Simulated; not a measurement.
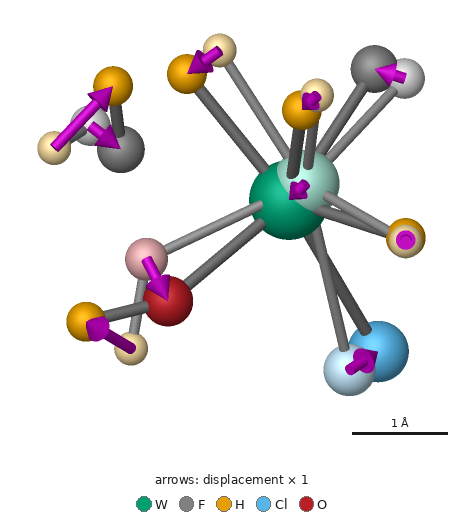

This is a relaxation of WH5OClF2. The starting structure is drawn faded, the final one solid; purple arrows show the displacements, at their true length. The two geometries are superimposed by the best rigid fit.

A ball-and-stick model, seen at a tilt.

The run was meant to prepare an end point of a later path (reaction) calculation, from a guessed geometry; whether the relaxed structure still is that end point isn't judged here.

Level of theory: RKS PBE/def2-SVP. (no spin polarisation; force threshold 0.03 eV/Å; at most 50 steps)

Which element moves most?

Answer. Hydrogen: up to 0.96 Å, against 0.53 Å for oxygen.

What did the optimiser do to the structure, and how much energy did it gain?

Answer. The largest move after the best rigid fit is that of an H atom, 0.96 Å. By element the largest moves are H 0.96 Å, O 0.53 Å, Cl 0.49 Å, F 0.41 Å, W 0.28 Å. Among the contacts that change: F–W 3.042 → 2.562 Å, H–W 2.895 → 2.460 Å, O–W 1.919 → 1.837 Å, H–W 1.718 → 1.751 Å. Among the angles between lasting bonds that change: W–O–H 119.0° → 156.5°, F–W–O 152.5° → 164.7°, Cl–W–O 88.0° → 98.7°. After 27 accepted moves (33 points after the start) the energy has fallen by 32.4 kJ/mol. The largest force component goes from 0.54 to 0.0083 eV/Å. The line search rejected the trial steps at points 5, 9, 14, 21, 27, 30 of the run, counted from 0. Cost: 61 s on 4 threads of Arm Neoverse V2, with other jobs on the host, peak memory 0.17 GiB.

Limits of the set-up: the start holds two separate molecules, 2.2 Å apart at their closest, whose relative position is a soft coordinate and is computed without a dispersion correction.
